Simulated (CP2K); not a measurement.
# Near-edge X-ray absorption of acetic anhydride by TDDFT

Wanted: line positions and strengths at the C K edge of acetic anhydride.

Method: linear-response TDDFT with core-valence separation, all-electron GAPW, in CP2K 2026.2.

### Step 1. The structure

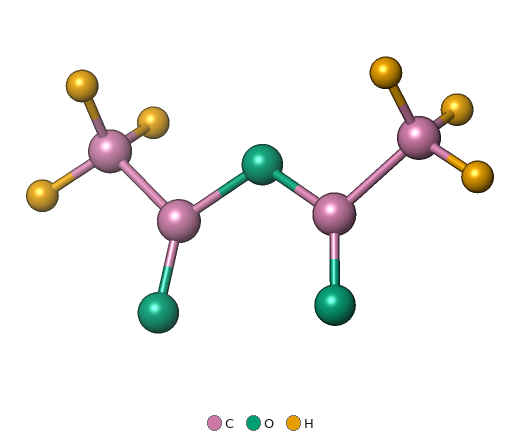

The starting structure, seen tilted (carbon pink, oxygen teal, hydrogen orange).

Bond lengths: C1–C2 1.502 Å, C2–O3 1.221 Å, C2–O4 1.358 Å, O4–C5 1.358 Å, C5–C6 1.502 Å, C5–O7 1.221 Å, C1–H8 1.093 Å, C1–H9 1.094 Å, C1–H10 1.093 Å, C6–H11 1.094 Å, C6–H12 1.093 Å, C6–H13 1.093 Å. Angles: C1–C2–O3 122.7°, C1–C2–O4 108.6°, O3–C2–O4 128.7°, C2–C1–H8 109.8°, C2–C1–H9 109.4°, C2–C1–H10 109.8°, H8–C1–H9 108.5°, H8–C1–H10 110.7°, H9–C1–H10 108.5°, C2–O4–C5 117.6°, O4–C5–C6 108.6°, O4–C5–O7 128.7°, C6–C5–O7 122.7°, C5–C6–H11 109.4°.

### Step 2. Relaxing the start structure

The start structure is a rough guess, built from the bonding pattern.

Contents of run.inp:

```
&GLOBAL
  PROJECT mol
  RUN_TYPE GEO_OPT
  PRINT_LEVEL LOW
  PREFERRED_DIAG_LIBRARY SCALAPACK
&END GLOBAL
&MOTION
  &GEO_OPT
    OPTIMIZER BFGS
    MAX_ITER 60
    MAX_FORCE 6.0E-4
    MAX_DR 6.0E-3
    RMS_DR 3.0E-3
  &END GEO_OPT
&END MOTION
&FORCE_EVAL
  &DFT
    BASIS_SET_FILE_NAME BASIS_MOLOPT_UZH
    POTENTIAL_FILE_NAME POTENTIAL_UZH
    CHARGE 0
    &MGRID
      CUTOFF 320
      REL_CUTOFF 40
    &END MGRID
    &SCF
      EPS_SCF 1.0E-6
      MAX_SCF 60
    &END SCF
    &XC
      &XC_FUNCTIONAL PBE
      &END XC_FUNCTIONAL
    &END XC
  &END DFT
  &SUBSYS
    &CELL
      ABC 14 14 14
      PERIODIC XYZ
    &END CELL
    &TOPOLOGY
      &CENTER_COORDINATES
      &END CENTER_COORDINATES
    &END TOPOLOGY
    &COORD
      C    -2.292000    0.354200    0.331100
      C    -1.136800    0.134400   -0.603400
      O    -1.268200    0.088400   -1.816300
      O    -0.002800    0.007600    0.133100
      C     1.161000   -0.199200   -0.535600
      C     2.275000   -0.308800    0.465900
      O     1.343700   -0.290800   -1.739200
      H    -2.136600    1.272100    0.903800
      H    -3.213800    0.458300   -0.248600
      H    -2.397300   -0.504300    0.999400
      H     3.220300   -0.475800   -0.058700
      H     2.093400   -1.156200    1.131900
      H     2.354100    0.620200    1.036400
    &END COORD
    &KIND C
      BASIS_SET TZV2P-MOLOPT-PBE-GTH-q4
      POTENTIAL GTH-PBE-q4
    &END KIND
    &KIND O
      BASIS_SET TZV2P-MOLOPT-PBE-GTH-q6
      POTENTIAL GTH-PBE-q6
    &END KIND
    &KIND H
      BASIS_SET TZV2P-MOLOPT-PBE-GTH-q1
      POTENTIAL GTH-PBE-q1
    &END KIND
  &END SUBSYS
&END FORCE_EVAL
```

Command:

```bash
$ OMP_NUM_THREADS=2 cp2k.psmp -i run.inp -o run.out
```

Numbers of over 12 decimals in the logs are rounded to 6 here.

Log:

```text
 [... set-up and first SCF ...]
    16 DIIS/Diag.  0.13E-05    1.4     0.00000083       -74.3990449102 -2.71E-12
  *** SCF run converged in    16 steps ***
  Electronic density on regular grids:        -40.0000000022       -0.0000000022
  Core density on regular grids:               39.9999999979       -0.0000000021
  Total charge density on r-space grids:       -0.0000000042
  Total charge density g-space grids:          -0.0000000042
  Overlap energy of the core charge distribution:               2.50049e-06
[...]
Total charge density on r-space grids:        0.0000000613
  Total charge density g-space grids:           0.0000000613
  Overlap energy of the core charge distribution:               2.69566e-06
  Self energy of the core charge distribution:               -186.389688
  Core Hamiltonian energy:                                     55.115935
  Hartree energy:                                              76.430702
  Exchange-correlation energy:                                -19.565843
  Total energy:                                               -74.408891
 ENERGY| Total FORCE_EVAL ( QS ) energy [hartree]            -74.408891
```

Wall time 6 min (2 threads of Arm Neoverse V2, shared host); peak memory 1.6 GiB; 10 min of CPU time.

The optimisation converged. Bond lengths (Å): C1–C2 1.506, C2–O3 1.205, C2–O4 1.419, O4–C5 1.418, C5–C6 1.508, C5–O7 1.205, C–H 1.093 to 1.098.

### Step 3. C K edge, PBEh(45%), aug-cc-pVDZ

One atom of each bonding pattern is excited: C1 (bonded to C and 3 H), counted 2 times and C2 (bonded to C and 2 O), counted 2 times.

Contents of run.inp:

```
&GLOBAL
  PROJECT mol
  RUN_TYPE ENERGY
  PRINT_LEVEL LOW
  PREFERRED_DIAG_LIBRARY SCALAPACK
&END GLOBAL
&FORCE_EVAL
  &DFT
    BASIS_SET_FILE_NAME EMSL_BASIS_SETS
    POTENTIAL_FILE_NAME POTENTIAL
    AUTO_BASIS RI_XAS MEDIUM
    CHARGE 0
    &MGRID
      CUTOFF 300
      REL_CUTOFF 50
      NGRIDS 5
    &END MGRID
    &QS
      METHOD GAPW
    &END QS
    &POISSON
      PERIODIC NONE
      PSOLVER WAVELET
    &END POISSON
    &SCF
      SCF_GUESS ATOMIC
      EPS_SCF 1.0E-07
      MAX_SCF 60
    &END SCF
    &XC
      &XC_FUNCTIONAL
        &HYB_GGA_XC_PBEH
          _BETA 0.45
        &END HYB_GGA_XC_PBEH
      &END XC_FUNCTIONAL
      &HF
        FRACTION 0.45
        &MEMORY
          MAX_MEMORY 6000
        &END MEMORY
      &END HF
    &END XC
    &XAS_TDP
      &DONOR_STATES
        DEFINE_EXCITED BY_INDEX
        ATOM_LIST 1 2
        STATE_TYPES 1s 1s
        N_SEARCH 7
        LOCALIZE
      &END DONOR_STATES
      TAMM_DANCOFF T
      N_EXCITED 30
      GRID C 150 200
      &KERNEL
        RI_REGION 3
        &XC_FUNCTIONAL
          &HYB_GGA_XC_PBEH
            _BETA 0.45
          &END HYB_GGA_XC_PBEH
        &END XC_FUNCTIONAL
        &EXACT_EXCHANGE
          FRACTION 0.45
        &END EXACT_EXCHANGE
      &END KERNEL
    &END XAS_TDP
    &LOCALIZE
    &END LOCALIZE
  &END DFT
  &SUBSYS
    &CELL
      ABC 15 15 15
      PERIODIC NONE
    &END CELL
    &TOPOLOGY
      &CENTER_COORDINATES
      &END CENTER_COORDINATES
    &END TOPOLOGY
    &COORD
      C    -2.333237    0.359606    0.328234
      C    -1.217759    0.124461   -0.655513
      O    -1.318488    0.067523   -1.854979
      O    -0.006084   -0.020484    0.068115
      C     1.242625   -0.213090   -0.574714
      C     2.315900   -0.306919    0.480400
      O     1.397879   -0.282840   -1.767566
      H    -2.128955    1.261907    0.919832
      H    -3.272811    0.473572   -0.219142
      H    -2.404266   -0.480834    1.031282
      H     3.282703   -0.471246   -0.003538
      H     2.097395   -1.129119    1.174781
      H     2.345098    0.617462    1.072807
    &END COORD
    &KIND C
      BASIS_SET aug-cc-pVDZ
      POTENTIAL ALL
    &END KIND
    &KIND O
      BASIS_SET aug-cc-pVDZ
      POTENTIAL ALL
    &END KIND
    &KIND H
      BASIS_SET aug-cc-pVDZ
      POTENTIAL ALL
    &END KIND
  &END SUBSYS
&END FORCE_EVAL
```

Log:

```text
[banner, memory and clock lines left out]
 [... set-up lines ...]
 [... banner ...]
 TOTAL NUMBERS AND MAXIMUM NUMBERS
  Total number of            - Atomic kinds:                                   3
                             - Atoms:                                         13
                             - Shell sets:                                    86
                             - Shells:                                        93
                             - Primitive Cartesian functions:                161
                             - Cartesian basis functions:                    229
                             - Spherical basis functions:                    215
  Maximum angular momentum of the orbital basis functions:                     2
 SCF PARAMETERS         Density guess:                                    ATOMIC
                        max_scf:                                              60
                        max_scf_history:                                       0
                        max_diis:                                              4
                        eps_scf:                                        1.00E-07
                        eps_scf_history:                                0.00E+00
                        eps_diis:                                       1.00E-01
                        eps_eigval:                                     1.00E-05
                        level_shift [a.u.]:                             0.000000
                        Mixing method:                           DIRECT_P_MIXING
                        No outer SCF
 Extrapolation method: initial_guess
 Number of electrons:                                                         54
 Number of occupied orbitals:                                                 27
 Number of molecular orbitals:                                                27
 Number of orbital functions:                                                215
 Number of independent orbital functions:                                    215
 SCF WAVEFUNCTION OPTIMIZATION
  Step     Update method      Time    Convergence         Total energy    Change
     1 P_Mix/Diag. 0.40E+00   17.9     0.40279539      -382.9041104750 -3.83E+02
     2 P_Mix/Diag. 0.40E+00    4.1     0.26323010      -382.0602985685  8.44E-01
     3 P_Mix/Diag. 0.40E+00    4.1     0.17341980      -381.6965254117  3.64E-01
     4 P_Mix/Diag. 0.40E+00    4.1     0.11175024      -381.5329503400  1.64E-01
     5 P_Mix/Diag. 0.40E+00    4.1     0.07173152      -381.4551490329  7.78E-02
     6 DIIS/Diag.  0.51E-02    4.1     0.05102992      -381.4160314429  3.91E-02
     7 DIIS/Diag.  0.20E-02    4.1     0.00131775      -381.3687148459  4.73E-02
     8 DIIS/Diag.  0.97E-03    4.1     0.00111538      -381.3687236263 -8.78E-06
     9 DIIS/Diag.  0.14E-02    4.1     0.00044859      -381.3687243945 -7.68E-07
    10 DIIS/Diag.  0.23E-03    4.1     0.00012980      -381.3687253010 -9.06E-07
    11 DIIS/Diag.  0.85E-04    4.1     0.00004753      -381.3687253703 -6.93E-08
    12 DIIS/Diag.  0.42E-04    4.1     0.00001573      -381.3687253741 -3.81E-09
    13 DIIS/Diag.  0.20E-04    4.1     0.00000736      -381.3687253745 -4.01E-10
    14 DIIS/Diag.  0.20E-05    4.1     0.00000129      -381.3687253747 -1.99E-10
    15 DIIS/Diag.  0.16E-05    4.1     0.00000059      -381.3687253747 -3.64E-12
    16 DIIS/Diag.  0.53E-06    4.1     0.00000018      -381.3687253747 -6.82E-13
    17 DIIS/Diag.  0.22E-06    4.1     0.00000012      -381.3687253747 -2.27E-13
    18 DIIS/Diag.  0.12E-06    4.1     0.00000003      -381.3687253747  5.68E-14
  *** SCF run converged in    18 steps ***
  Electronic density on regular grids:        -40.9981934860       13.0018065140
  Core density on regular grids:               54.0000000000       -0.0000000000
  Hard and soft densities (Lebedev):         -254.7979473386     -241.7961400520
  Total Rho_soft + Rho1_hard - Rho1_soft      -54.0000007726
  Total charge density (r-space):              -0.0000007726
  Total Rho_soft + Rho0_soft (g-space):        -0.0000008732
  Overlap energy of the core charge distribution:               8.96112e-06
  Self energy of the core charge distribution:               -343.644191
  Core Hamiltonian energy:                                    -46.069353
  Hartree energy:                                             114.356629
  Exchange-correlation energy:                                -11.921134
  Hartree-Fock Exchange energy:                               -21.357300
  GAPW| Exc from hard and soft atomic rho1:                   -15.946208
  GAPW| local Eh = 1 center integrals:                        -56.787177
  Total energy:                                              -381.368725
  !===========================================================================!
  !                              XAS TDP                                      !
  !    Starting TDDFPT driven X-rays absorption spectroscopy calculations     !
  !===========================================================================!
  # Create and initialize the XAS_TDP environment
 LOCALIZE| The spread relative to a set of orbitals is computed
 LOCALIZE| Orbitals to be localized: Those with index between          1 and        7
 LOCALIZE| Spread defined by the Berry phase operator
 LOCALIZE| Optimal unitary transformation generated by Jacobi algorithm
  XAS_TDP| Reference calculation: Restricted Closed-Shell Kohn-Sham
  XAS_TDP| Tamm-Dancoff Approximation (TDA): On
  XAS_TDP| Transition Dipole Representation: VELOCITY
  XAS_TDP| EPS_PGF_XAS: 1.0E-05 (= EPS_PGF_ORB)
  XAS_TDP| EPS_FILTER: 1.0E-10
  XAS_TDP| Radial Grid(s) Info: Kind,  na,  nr
                                   C, 150, 200
  XAS_TDP| RI Region's Radius:  3.00 Ang
  XAS_TDP| XC Kernel Functional(s) used for the kernel:
 [... set-up lines ...]
  XAS_TDP| Exact Exchange Kernel: Yes
  EXACT_EXCHANGE| Scale: 0.450
  EXACT_EXCHANGE| Potential : Coulomb
  EXACT_EXCHANGE| EPS_SCREENING: 1.0E-08
  XAS_TDP| Overlap matrix occupation:  1.00
  # Localizing core orbitals for better identification
    Spread Functional     sum_in -w_i ln(|z_in|^2)    sum_in w_i(1-|z_in|^2)
                          sum_in w_i(1-|z_in|^2)/n
    Initial Spread (Berry) :                 5.2792941254        5.0181207364
                                             0.7168743909
    Localization by iterative Jacobi rotation
    Localization  for spin   1 converged in      2 iterations
    Spread Functional     sum_in -w_i ln(|z_in|^2)    sum_in w_i(1-|z_in|^2)
                          sum_in w_i(1-|z_in|^2)/n
    Total Spread (Berry) :                   0.5541178146        0.5537304786
                                             0.0791043541
  # Diagonalize localized MOs wrt the KS matrix in the subspace of each excited
    atom for better donor state identification.
  # Assign the relevant subset of the    7  lowest energy MOs to excited atoms
                    Associated    Associated        Distance to   MO spread (Ang^2)
  Spin  MO index    atom index     atom kind    MO center (Ang)   -w_i ln(|z_ij|^2)
     1         5             2             C          1.126E-04           2.754E-02
     1         7             1             C          1.799E-05           2.757E-02
  # Integrating the xc kernel on the atomic grids ...
      Excited atom, natoms in RI_REGION:
                 1                    7
                 2                    9
  # Computing the RI 3-center Coulomb integrals ...
  # Computing the RI 3-center Exchange integrals for batch    1(/   1) of 2 atoms of kind: C
  # Start of calculations for donor state of type 1s for atom   1 of kind C
    The following localized MO(s) have been associated with the donor state(s)
    based on the overlap with the components of a minimal STO basis:
                                             Spin   MO index     overlap(sum)
                                                1          7          0.99113
    The next best overlap for spin 1 is 0.00000 for MO with index    1
    Mulliken population analysis retricted to the associated MO(s) yields:
                                                  Spin  MO index     charge
                                                     1         7      0.991
    Calculations done:
    First singlet XAS excitation energy (eV):                283.299845
  # Start of calculations for donor state of type 1s for atom   2 of kind C
    The following localized MO(s) have been associated with the donor state(s)
    based on the overlap with the components of a minimal STO basis:
                                             Spin   MO index     overlap(sum)
                                                1          5          0.99833
    The next best overlap for spin 1 is 0.00000 for MO with index    1
    Mulliken population analysis retricted to the associated MO(s) yields:
                                                  Spin  MO index     charge
                                                     1         5      0.999
    Calculations done:
    First singlet XAS excitation energy (eV):                283.505328
  !===========================================================================!
  !     End of TDDFPT driven X-rays absorption spectroscopy calculations      !
  !===========================================================================!
 ENERGY| Total FORCE_EVAL ( QS ) energy [hartree]           -381.368725
```

It took 98 s on 2 threads; peak memory 2.7 GiB.

215 basis functions. The leading line of an atom is its first one with 35 % of the strongest within 2.5 eV of its lowest line over the strength cut. The first lines with a strength over 0.0015, states within 0.01 eV together:

```tsv
atom	energy (eV)	states	strength, one atom
C1 (bonded to C and 3 H), 2 alike	284.20	1	0.0049
	285.04	1	0.0204
	285.13	1	0.0228
	285.65	1	0.0023
	285.93	1	0.0043
	286.37	1	0.0167
	286.57	1	0.0036
C2 (bonded to C and 2 O), 2 alike	283.50	1	0.0750
	288.25	1	0.0053
	288.55	1	0.0016
	289.24	1	0.0334
	289.32	1	0.0038
	289.74	1	0.0055
	290.04	1	0.0080
```

On this uncorrected scale the thresholds (GW2X ionisation energy less its shift, from the run below) lie at C1 286.6 and C2 290.3 eV; lines above them are discretised continuum.

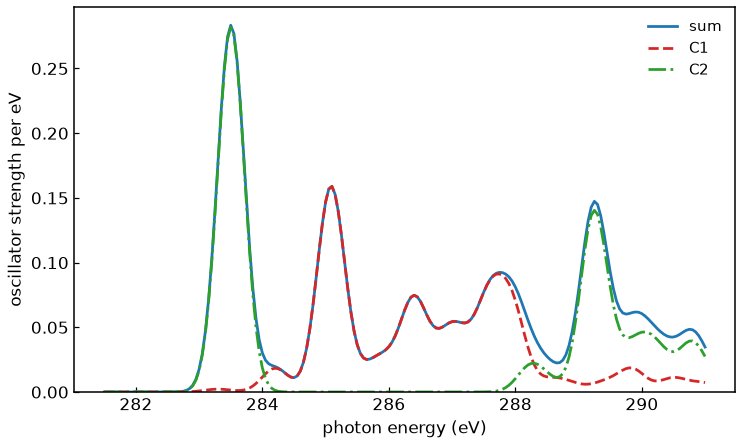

The C K spectrum of all atoms, Gaussian full width 0.5 eV.

### Step 4. GW2X correction, C K edge

Changed: GW2X switched on. The orbitals of the earlier run with this functional and basis are copied in, so most of the SCF is skipped.

Changes to run.inp since step 3:

```diff
@@ -25,3 +25,3 @@
     &SCF
-      SCF_GUESS ATOMIC
+      SCF_GUESS RESTART
       EPS_SCF 1.0E-07
@@ -64,2 +64,4 @@
       &END KERNEL
+      &GW2X
+      &END GW2X
     &END XAS_TDP
```

Log:

```text
 [... SCF ...]
 Total energy:                                              -381.368725
 [...]
  # Start of calculations for donor state of type 1s for atom   1 of kind C
    The following localized MO(s) have been associated with the donor state(s)
    based on the overlap with the components of a minimal STO basis:
                                             Spin   MO index     overlap(sum)
                                                1          7          0.99113
    The next best overlap for spin 1 is 0.00000 for MO with index    1
    Mulliken population analysis retricted to the associated MO(s) yields:
                                                  Spin  MO index     charge
                                                     1         7      0.991
    - GW2X correction for donor MO with spin  1 and MO index    7:
                             iteration                convergence (eV)
                                     1                       11.297895
                                     2                        1.248686
                                     3                        0.007569
      Final GW2X shift for this donor MO (eV):   6.538610
    Calculations done:
    First singlet XAS excitation energy (eV):                289.838454
    Ionization potentials for XPS (GW2X):                    293.091079
  # Start of calculations for donor state of type 1s for atom   2 of kind C
    The following localized MO(s) have been associated with the donor state(s)
    based on the overlap with the components of a minimal STO basis:
                                             Spin   MO index     overlap(sum)
                                                1          5          0.99833
    The next best overlap for spin 1 is 0.00000 for MO with index    1
    Mulliken population analysis retricted to the associated MO(s) yields:
                                                  Spin  MO index     charge
                                                     1         5      0.999
    - GW2X correction for donor MO with spin  1 and MO index    5:
                             iteration                convergence (eV)
                                     1                       11.204193
                                     2                        1.192591
                                     3                        0.006720
      Final GW2X shift for this donor MO (eV):   6.689380
    Calculations done:
    First singlet XAS excitation energy (eV):                290.194708
    Ionization potentials for XPS (GW2X):                    296.943571
  !===========================================================================!
  !     End of TDDFPT driven X-rays absorption spectroscopy calculations      !
  !===========================================================================!
 ENERGY| Total FORCE_EVAL ( QS ) energy [hartree]           -379.604750
```

The job ended after 31 s (2 threads; peak memory 2.9 GiB).

The closing ENERGY line (-379.605 Ha) differs from the SCF total energy (-381.369 Ha); it is printed after the GW2X step and isn't used here.

Against PBEh(45%) in aug-cc-pVDZ, the leading lines move by +6.54 eV (C1, to 291.58) and +6.69 eV (C2, to 290.19).

```tsv
atom	GW2X shift (eV)	core ionisation energy (eV)	leading line (eV)	term value (eV)
C1	6.54	293.09	291.58	1.51
C2	6.69	296.94	290.19	6.75
```

[end of part 1 of 2]

[Banner, clock and machine lines of the logs are left out without a mark of their own.]

[Logs are printed without paths, hosts, clocks, repeated set-up lines and the standing remarks that a program may print on its own settings, such as how far it seeks lower states.]

[Hosts, paths, dates, database ids (printed as entryN), source tags and the programs' standing remarks are cut or masked in the printed files.]
